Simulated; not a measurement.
Geometry relaxation, with input and output: CH2Cl2Si

CH2Cl2Si, computed with B3LYP/def2-SVP, RKS.

Figures and captions count atoms from 1; the log counts them from 0 in places.

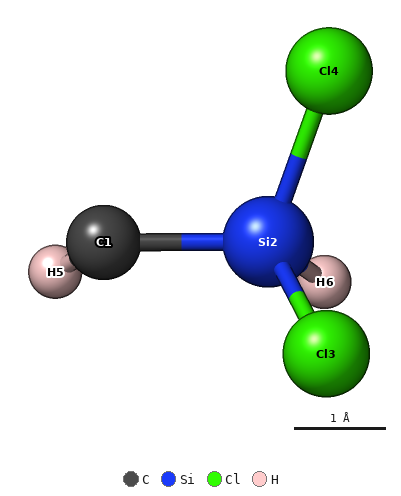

Fig. 1: The input geometry (ball-and-stick view, seen at a tilt; atoms are numbered from 1 in the order of the input). Bond lengths as drawn: Cl–Si 2.05 Å, C–H 1.09 Å, C–Si 1.82 Å and H–Si 1.48 Å.

**Input**
```yaml
crystal:
  periodic: [false, false, false]
  atoms:
    - {symbol: C, position_ang: [-0.692700, 0.892600, 0.197500]}
    - {symbol: Si, position_ang: [0.466300, -0.499500, -0.003900]}
    - {symbol: Cl, position_ang: [1.593800, -0.235400, -1.694300]}
    - {symbol: Cl, position_ang: [-0.574000, -2.252500, -0.209200]}
    - {symbol: H, position_ang: [-0.668800, 1.540600, 1.067500]}
    - {symbol: H, position_ang: [1.384500, -0.641000, 1.142000]}
basis:
  gaussian: {orbitals: def2-SVP}
hamiltonian: {xc: {name: B3LYP}}
relax: {}
```

Hardware: 1 thread of Intel Xeon @ 2.90GHz (Ice Lake), 32 GiB of memory available, shared host.

Launch command:
```bash
dft run molecule.yaml --threads 1 --pin off --max-ram 3480MiB --events-out events.jsonl --progress --plain --runs-dir runs
```

**What the program printed**
```
The last accepted step is kept in runs//last_step.txt (removed where the run ends without a failure and the disk answers)
Functional definition: B3LYP
  name "B3LYP"
  parameter a0 = 0.2
  parameter ax = 0.72
  parameter ac = 0.81
  exchange = (1 - a0 - ax)*slater_x + ax*b88_x + a0*exact_x
  correlation = (1 - ac)*vwn_rpa_c + ac*lyp_c
793 factors; integrals over basis functions are off by at most 4.8e-4 eV
mean field evaluation 1: about -33978.5373 eV, gradient 2.6e1 eV
mean field evaluation 2: about -33977.8097 eV, gradient 2.9e1 eV
mean field evaluation 4: about -33980.5073 eV, gradient 1.0e0 eV
mean field evaluation 8: about -33980.5126 eV, gradient 1.2e-2 eV
mean field evaluation 16: about -33980.5126 eV, gradient 2.1e-5 eV
mean field -33980.51256845 eV, -1248.7608040719 hartree, gradient 2.1e-5 eV, S^2 0.000000; 2 other end points of the search recorded, 0 dependent functions left out
the calculation of the forces begins
reference -33980.51279237 eV, -1248.7608123008 hartree; 28, 28 occupied and 50, 50 virtual orbitals, 793 factors
relax step   1: F+E_penalty+E_count = -33980.51256845 eV  Δ(F+E_penalty+E_count) = +0.000e0 eV  max|allowed force component| = 1.300e0 eV/Å  Δτ_max = 0.0000 Å  (46 SCF iters, accepted)
these checks for a lower state are left out or cut short: starts, cluster_reference, orbital_swaps, neighbouring_geometries, increment
793 factors; integrals over basis functions are off by at most 5.2e-4 eV
mean field -33980.72702194 eV, -1248.7686850922 hartree, gradient 1.1e-5 eV, S^2 0.000000; 0 other end points of the search recorded, 0 dependent functions left out
[... from here on the field's lines of each further geometry are left out, up to the last ...]
relax step   2: F+E_penalty+E_count = -33980.72702194 eV  Δ(F+E_penalty+E_count) = -2.145e-1 eV  max|allowed force component| = 4.140e-1 eV/Å  Δτ_max = 0.1949 Å  (31 SCF iters, accepted)
relax step   3: F+E_penalty+E_count = -33980.73668775 eV  Δ(F+E_penalty+E_count) = -9.666e-3 eV  max|allowed force component| = 1.387e-1 eV/Å  Δτ_max = 0.0508 Å  (29 SCF iters, accepted)
relax step   4: F+E_penalty+E_count = -33980.73813235 eV  Δ(F+E_penalty+E_count) = -1.445e-3 eV  max|allowed force component| = 6.259e-2 eV/Å  Δτ_max = 0.0177 Å  (29 SCF iters, accepted)
relax step   5: F+E_penalty+E_count = -33980.73900919 eV  Δ(F+E_penalty+E_count) = -8.768e-4 eV  max|allowed force component| = 5.936e-2 eV/Å  Δτ_max = 0.0149 Å  (29 SCF iters, accepted)
relax step   6: F+E_penalty+E_count = -33980.74157806 eV  Δ(F+E_penalty+E_count) = -2.569e-3 eV  max|allowed force component| = 1.858e-1 eV/Å  Δτ_max = 0.0575 Å  (31 SCF iters, accepted)
relax step   7: F+E_penalty+E_count = -33980.74528137 eV  Δ(F+E_penalty+E_count) = -3.703e-3 eV  max|allowed force component| = 2.800e-1 eV/Å  Δτ_max = 0.0530 Å  (31 SCF iters, accepted)
relax step   8: F+E_penalty+E_count = -33980.77919456 eV  Δ(F+E_penalty+E_count) = -3.391e-2 eV  max|allowed force component| = 3.114e-1 eV/Å  Δτ_max = 0.1662 Å  (32 SCF iters, accepted)
relax step   9: F+E_penalty+E_count = -33980.78922262 eV  Δ(F+E_penalty+E_count) = -1.003e-2 eV  max|allowed force component| = 2.833e-1 eV/Å  Δτ_max = 0.0382 Å  (29 SCF iters, accepted)
relax step  10: F+E_penalty+E_count = -33980.83342137 eV  Δ(F+E_penalty+E_count) = -4.420e-2 eV  max|allowed force component| = 5.322e-1 eV/Å  Δτ_max = 0.1950 Å  (32 SCF iters, accepted)
relax step  11: F+E_penalty+E_count = -33980.86283070 eV  Δ(F+E_penalty+E_count) = -2.941e-2 eV  max|allowed force component| = 4.719e-1 eV/Å  Δτ_max = 0.1942 Å  (32 SCF iters, accepted)
relax step  12: F+E_penalty+E_count = -33980.87330082 eV  Δ(F+E_penalty+E_count) = -1.047e-2 eV  max|allowed force component| = 2.106e-1 eV/Å  Δτ_max = 0.0421 Å  (31 SCF iters, accepted)
relax step  13: F+E_penalty+E_count = -33980.87512707 eV  Δ(F+E_penalty+E_count) = -1.826e-3 eV  max|allowed force component| = 6.203e-2 eV/Å  Δτ_max = 0.0288 Å  (29 SCF iters, accepted)
relax step  14: F+E_penalty+E_count = -33980.87602995 eV  Δ(F+E_penalty+E_count) = -9.029e-4 eV  max|allowed force component| = 5.233e-2 eV/Å  Δτ_max = 0.0132 Å  (26 SCF iters, accepted)
relax step  15: F+E_penalty+E_count = -33980.87620434 eV  Δ(F+E_penalty+E_count) = -1.744e-4 eV  max|allowed force component| = 2.399e-2 eV/Å  Δτ_max = 0.0058 Å  (27 SCF iters, accepted)
the calculation of the forces begins
reference -33980.87646070 eV, -1248.7741768653 hartree; 28, 28 occupied and 50, 50 virtual orbitals, 793 factors
relax step  16: F+E_penalty+E_count = -33980.87624102 eV  Δ(F+E_penalty+E_count) = -3.667e-5 eV  max|allowed force component| = 7.115e-3 eV/Å  Δτ_max = 0.0015 Å  (21 SCF iters, accepted)
793 factors; integrals over basis functions are off by at most 3.8e-4 eV
mean field evaluation 128: about -33980.8762 eV, gradient 2.0e-3 eV
```

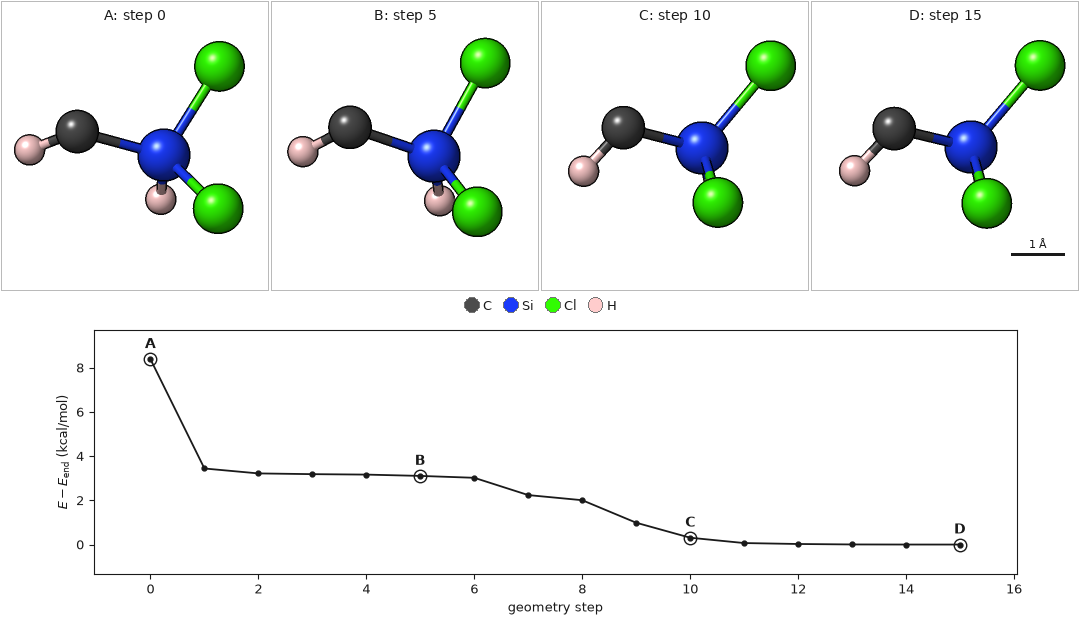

Fig. 2: Frames of the relaxation (ball-and-stick view, seen at a tilt) above the curves, on which the letters mark them (the first geometry is step 0 here and step 1 in the log).

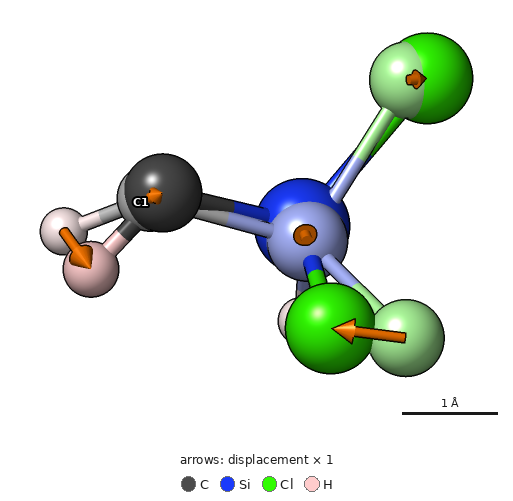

Fig. 3: Start (faint) and end (solid) with the displacements as orange arrows, at true length (ball-and-stick view, seen at a tilt). The two geometries are laid on each other by the best rigid fit. The atom that moves furthest after the best rigid fit is Cl3 (0.80 Å). By element the largest moves are Cl 0.80 Å, H 0.67 Å, Si 0.34 Å, C 0.18 Å. Among the contacts that change: Si2–Cl3 2.049 → 2.134 Å, C1–H5 1.085 → 1.112 Å, Si2–H6 1.475 → 1.484 Å, C1–Si2 1.823 → 1.830 Å. Among the angles that change: C1–Si2–Cl3 110.0° → 74.1°, C1–Si2–H6 112.5° → 132.2°, Si2–C1–H5 122.1° → 109.6°. Over 15 geometry steps the energy falls by 8.39 kcal/mol. The largest force component goes from 1.3 to 0.0071 eV/Å. (Atoms are counted from 1 in the order of the input.)

```
mean field -33980.87624102 eV, -1248.7741687921 hartree, gradient 5.7e-5 eV, S^2 0.000000; 1 other end points of the search recorded, 0 dependent functions left out
the calculation of the forces begins
reference -33980.87646070 eV, -1248.7741768653 hartree; 28, 28 occupied and 50, 50 virtual orbitals, 793 factors
Total energy: -33980.87646070 eV, -1248.7741768653 hartree
Atom 0 at    -0.697835     0.824148     0.022482 Å, force     0.007115    -0.002697     0.001951 eV/Å
Atom 1 at     0.344306    -0.657976     0.281241 Å, force    -0.001047    -0.001060    -0.000232 eV/Å
Atom 2 at     1.186871     0.362059    -1.392720 Å, force     0.000855     0.000858    -0.000194 eV/Å
Atom 3 at    -0.511424    -2.462346    -0.205433 Å, force    -0.002127    -0.000622     0.000279 eV/Å
Atom 4 at    -0.247040     1.693445     0.550326 Å, force    -0.005156     0.002903    -0.000674 eV/Å
Atom 5 at     1.434223    -0.954529     1.243704 Å, force     0.000360     0.000618    -0.001130 eV/Å
Dipole moment:     0.313890    -0.023214     0.401073 e Å
```

**Trajectory as extended XYZ (Å, eV, eV/Å), 16 frames, from step=1 to step=16**
```
6
Properties=species:S:1:pos:R:3:forces:R:3 step=1 energy=-33980.51257
C    -0.6927    0.8926    0.1975   -1.1321   0.2328  -1.3004
Si    0.4663   -0.4995   -0.0039    0.8737  -0.3696   0.7658
Cl    1.5938   -0.2354   -1.6943    0.0889   0.3671  -0.2544
Cl   -0.5740   -2.2525   -0.2092   -0.4165  -0.1267   0.1031
H    -0.6688    1.5406    1.0675    0.2289   0.2858   0.6727
H     1.3845   -0.6410    1.1420    0.3571  -0.3894   0.0133
6
Properties=species:S:1:pos:R:3:forces:R:3 step=2 energy=-33980.72702
C    -0.7230    0.8542    0.0969   -0.2417  -0.0345  -0.4140
Si    0.5249   -0.5167    0.0611    0.1641  -0.1163   0.1191
Cl    1.5820   -0.0712   -1.6688   -0.0149  -0.0120   0.1107
Cl   -0.6845   -2.1935   -0.1114    0.0713   0.0492   0.0429
H    -0.7047    1.5183    0.9755    0.0671   0.1766   0.3178
H     1.5144   -0.7862    1.1462   -0.0459  -0.0630  -0.1765
6
Properties=species:S:1:pos:R:3:forces:R:3 step=3 energy=-33980.73669
C    -0.7394    0.8653    0.0765   -0.0739   0.0109  -0.0554
Si    0.5171   -0.5111    0.0676    0.1387  -0.1058   0.0766
Cl    1.5916   -0.0575   -1.6438   -0.0013   0.0222  -0.0388
Cl   -0.6797   -2.1940   -0.0864   -0.0242  -0.0004  -0.0120
H    -0.7101    1.5242    0.9721    0.0335   0.0247   0.0503
H     1.5297   -0.8221    1.1136   -0.0727   0.0483  -0.0208
6
Properties=species:S:1:pos:R:3:forces:R:3 step=4 energy=-33980.73813
C    -0.7468    0.8563    0.0782   -0.0148   0.0626  -0.0026
Si    0.5189   -0.5156    0.0685    0.0168  -0.0491   0.0261
Cl    1.5874   -0.0509   -1.6453   -0.0071   0.0089  -0.0071
Cl   -0.6803   -2.1966   -0.0911    0.0119  -0.0196  -0.0036
H    -0.6932    1.5269    0.9676    0.0141  -0.0182  -0.0062
H     1.5231   -0.8153    1.1216   -0.0209   0.0155  -0.0066
6
Properties=species:S:1:pos:R:3:forces:R:3 step=5 energy=-33980.73901
C    -0.7465    0.8599    0.0758   -0.0034   0.0286   0.0290
Si    0.5155   -0.5200    0.0692   -0.0594  -0.0060  -0.0058
Cl    1.5796   -0.0462   -1.6456    0.0029   0.0010   0.0076
Cl   -0.6741   -2.2078   -0.0954    0.0253  -0.0027  -0.0044
H    -0.6784    1.5280    0.9674    0.0156  -0.0151  -0.0340
H     1.5130   -0.8090    1.1283    0.0190  -0.0058   0.0077
6
Properties=species:S:1:pos:R:3:forces:R:3 step=6 energy=-33980.74158
C    -0.7578    0.8602    0.0794    0.0596   0.0223   0.1066
Si    0.4994   -0.5329    0.0748   -0.1858   0.0278  -0.0371
Cl    1.5573   -0.0277   -1.6366   -0.0056   0.0133   0.0212
Cl   -0.6526   -2.2448   -0.1121    0.0589   0.0302  -0.0015
H    -0.6272    1.5495    0.9526    0.0034  -0.0517  -0.1295
H     1.4900   -0.7994    1.1415    0.0694  -0.0419   0.0402
6
Properties=species:S:1:pos:R:3:forces:R:3 step=7 energy=-33980.74528
C    -0.7643    0.8598    0.0805    0.1142   0.0126   0.1763
Si    0.4845   -0.5469    0.0818   -0.2800   0.0686  -0.0347
Cl    1.5348   -0.0025   -1.6238   -0.0109   0.0161   0.0184
Cl   -0.6367   -2.2778   -0.1221    0.0896   0.0644  -0.0080
H    -0.5827    1.5700    0.9323   -0.0075  -0.0929  -0.2125
H     1.4735   -0.7979    1.1509    0.0945  -0.0688   0.0606
6
Properties=species:S:1:pos:R:3:forces:R:3 step=8 energy=-33980.77920
C    -0.7666    0.8491    0.0945    0.0728   0.1739   0.2241
Si    0.4387   -0.5759    0.1264   -0.1028  -0.1635   0.0601
Cl    1.4393    0.0811   -1.5789   -0.0317   0.0859   0.0495
Cl   -0.5744   -2.3593   -0.1619    0.0671   0.1180   0.0046
H    -0.4738    1.6480    0.8339   -0.0143  -0.2022  -0.3114
H     1.4459   -0.8381    1.1856    0.0089  -0.0121  -0.0269
6
Properties=species:S:1:pos:R:3:forces:R:3 step=9 energy=-33980.78922
C    -0.7604    0.8480    0.0893    0.0836   0.0842   0.2007
Si    0.4329   -0.5875    0.1376   -0.1801  -0.0690   0.1015
Cl    1.4175    0.1071   -1.5612    0.0026   0.0934   0.0024
Cl   -0.5701   -2.3715   -0.1655    0.0646   0.0946  -0.0026
H    -0.4557    1.6585    0.8084    0.0127  -0.1787  -0.2833
H     1.4449   -0.8498    1.1911    0.0167  -0.0244  -0.0188
6
Properties=species:S:1:pos:R:3:forces:R:3 step=10 energy=-33980.83342
C    -0.7586    0.8271    0.0971    0.3057   0.3717   0.1729
Si    0.3877   -0.6295    0.1959   -0.1282   0.0585   0.1647
Cl    1.3189    0.2216   -1.4776   -0.0727   0.0842  -0.0398
Cl   -0.5326   -2.4327   -0.1999    0.0422   0.0701  -0.0052
H    -0.3340    1.7132    0.6661   -0.1644  -0.5322  -0.3121
H     1.4277   -0.8949    1.2180    0.0174  -0.0522   0.0196
6
Properties=species:S:1:pos:R:3:forces:R:3 step=11 energy=-33980.86283
C    -0.7143    0.8184    0.0516    0.3631   0.2080   0.1525
Si    0.3665   -0.6648    0.2744   -0.3437   0.2774   0.0445
Cl    1.1824    0.3396   -1.4059    0.0651   0.0112  -0.0661
Cl   -0.5087   -2.4576   -0.2314    0.0565   0.0175   0.0460
H    -0.2446    1.7212    0.5424   -0.1985  -0.4719  -0.1386
H     1.4278   -0.9519    1.2685    0.0574  -0.0421  -0.0383
6
Properties=species:S:1:pos:R:3:forces:R:3 step=12 energy=-33980.87330
C    -0.6986    0.8304    0.0145    0.1650   0.0547   0.1651
Si    0.3462   -0.6610    0.2763   -0.0850   0.1947  -0.0139
Cl    1.1855    0.3646   -1.4002    0.0070  -0.0310   0.0434
Cl   -0.5048   -2.4674   -0.2000   -0.0334  -0.0325  -0.0373
H    -0.2446    1.6989    0.5605   -0.0880  -0.2106  -0.1459
H     1.4254   -0.9608    1.2486    0.0345   0.0247  -0.0115
6
Properties=species:S:1:pos:R:3:forces:R:3 step=13 energy=-33980.87513
C    -0.7014    0.8242    0.0148    0.0620  -0.0133   0.0482
Si    0.3405   -0.6603    0.2848    0.0006   0.0358  -0.0430
Cl    1.1949    0.3612   -1.3831   -0.0175   0.0109  -0.0176
Cl   -0.5212   -2.4618   -0.2046    0.0223   0.0073   0.0200
H    -0.2494    1.6879    0.5537   -0.0243  -0.0103  -0.0264
H     1.4456   -0.9464    1.2340   -0.0432  -0.0304   0.0188
6
Properties=species:S:1:pos:R:3:forces:R:3 step=14 energy=-33980.87603
C    -0.7004    0.8245    0.0189    0.0523  -0.0283   0.0251
Si    0.3444   -0.6592    0.2802   -0.0278   0.0485  -0.0004
Cl    1.1903    0.3649   -1.3899   -0.0033  -0.0071  -0.0077
Cl   -0.5151   -2.4625   -0.2022    0.0042  -0.0066  -0.0064
H    -0.2470    1.6905    0.5517   -0.0172  -0.0039  -0.0096
H     1.4368   -0.9534    1.2409   -0.0081  -0.0026  -0.0010
6
Properties=species:S:1:pos:R:3:forces:R:3 step=15 energy=-33980.87620
C    -0.6989    0.8250    0.0219    0.0240  -0.0097   0.0137
Si    0.3444   -0.6579    0.2810   -0.0114   0.0118  -0.0084
Cl    1.1874    0.3613   -1.3935   -0.0010  -0.0004   0.0050
Cl   -0.5112   -2.4625   -0.2054   -0.0015   0.0009   0.0004
H    -0.2467    1.6930    0.5517   -0.0099  -0.0048  -0.0092
H     1.4340   -0.9542    1.2439   -0.0002   0.0021  -0.0015
6
Properties=species:S:1:pos:R:3:forces:R:3 step=16 energy=-33980.87624
C    -0.6978    0.8241    0.0225    0.0071  -0.0027   0.0020
Si    0.3443   -0.6580    0.2812   -0.0010  -0.0011  -0.0002
Cl    1.1869    0.3621   -1.3927    0.0009   0.0009  -0.0002
Cl   -0.5114   -2.4623   -0.2054   -0.0021  -0.0006   0.0003
H    -0.2470    1.6934    0.5503   -0.0052   0.0029  -0.0007
H     1.4342   -0.9545    1.2437    0.0004   0.0006  -0.0011
```

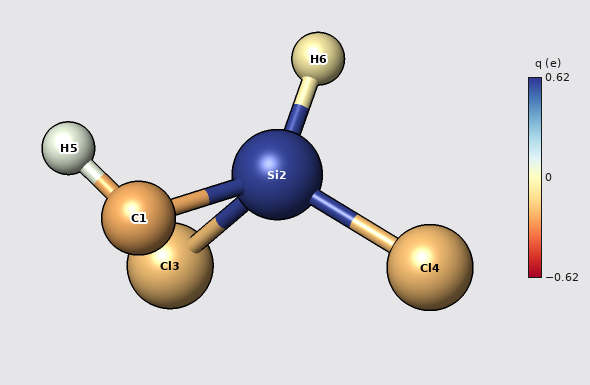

Fig. 4: Mulliken charges, as the colour of each atom (ball-and-stick view, seen at a tilt; atoms are numbered from 1 in the order of the input). By element: C −0.23, Si +0.59, Cl −0.19 to −0.18 and H −0.06 to +0.07 e.

**Summary**

| quantity | value |
| --- | --- |
| outcome | converged |
| total energy | −1248.774177 hartree |
| basis functions | 78 |
| largest force | 0.008 eV/Å |
| SCF solution under orbital rotations | stable |
| dipole moment | 2.45 D |
| wall time | 43 s |
| peak memory | 0.18 GiB |
